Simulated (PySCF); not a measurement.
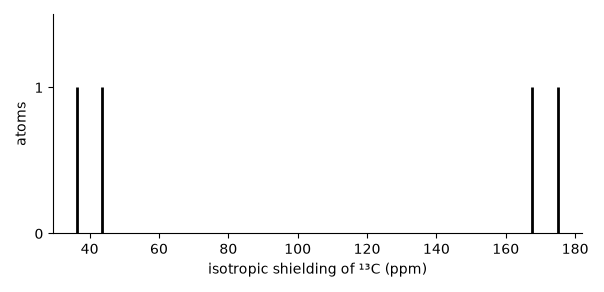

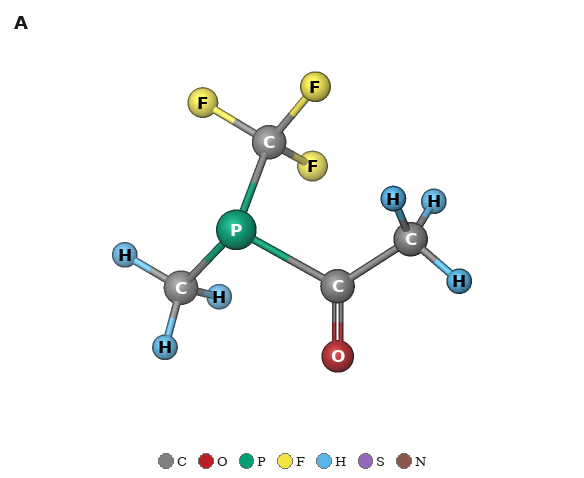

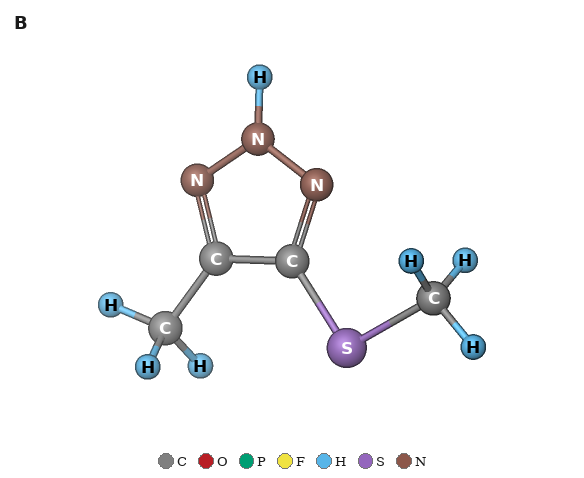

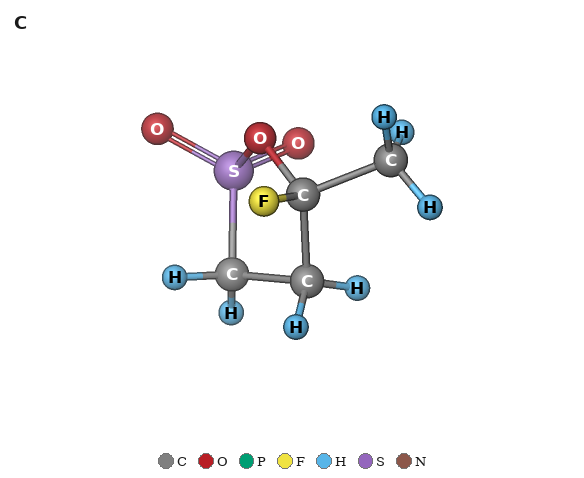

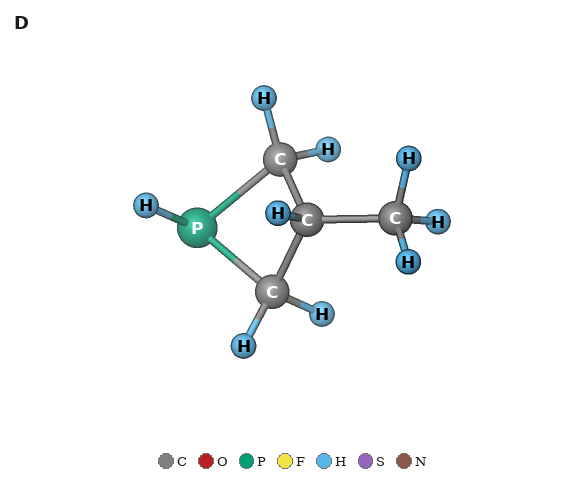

The sticks are computed shieldings of one of the molecules, for one fixed geometry (GFN2-xTB) with near-equal lines merged to their mean. Low shielding means a high chemical shift. Method: GIAO PBE0/pcSseg-1 NMR shielding, non-relativistic, gas phase (PySCF 2.14.0).

> Match the spectrum to a structure.

B, `CSc1n[nH]nc1C`. Its 4 C atoms give lines at 36.4, 43.4, 167.6, 174.9 ppm.

The geometry is semi-empirical. Around P such bond lengths and angles can be off by a tenth of an ångström or more and by several degrees, and values that hang on the shape move with them.

Cost: 4 timed runs behind this (PBE0/pcSseg-1 NMR shielding; inputs of 14 to 16 atoms) took 52 to 85 s of wall time each, on one thread (processor not recorded).
